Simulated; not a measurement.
# The potential across Rh(310)

A slab of Rh(310) between vacuum on both sides (PBE-D3(BJ), 16 × 10 k-points in the plane). The curve is the electrostatic potential energy of an electron, averaged over planes parallel to the surface; zero is the Fermi level.

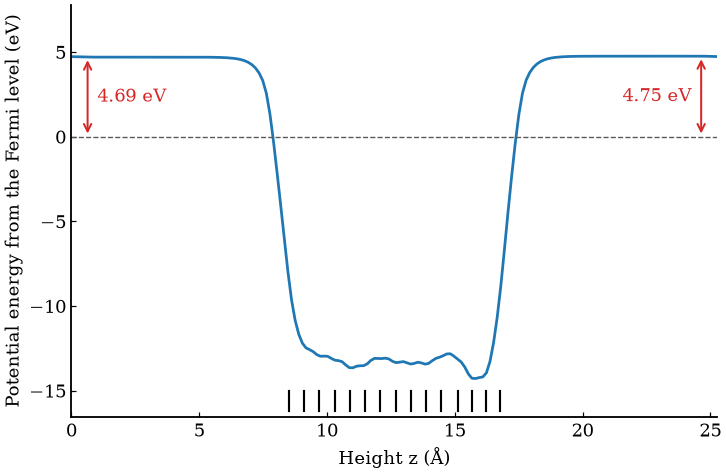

Away from the slab the potential is flat, and its height above the Fermi level is the work function: 4.75 eV on the upper face and 4.69 eV on the lower one. The difference of 0.06 eV is the step that the slab's dipole makes between its two sides. The ticks at the foot mark the 15 atomic layers, 8.3 Å from the first to the last. Near the lower face the layers keep the bulk's spacing, near the upper one they are relaxed. Near the atoms the curve depends on how their cores are smoothed; only its flat parts count here.

Values given without a source come from calculations.

Measured cost: 3.9 min on 4 threads of AMD EPYC 7B13 (Zen 3), shared host (SCF and DOS, PBE-D3(BJ), Rh, 15 atoms, k-mesh 16×10×1, cutoff 420 eV).
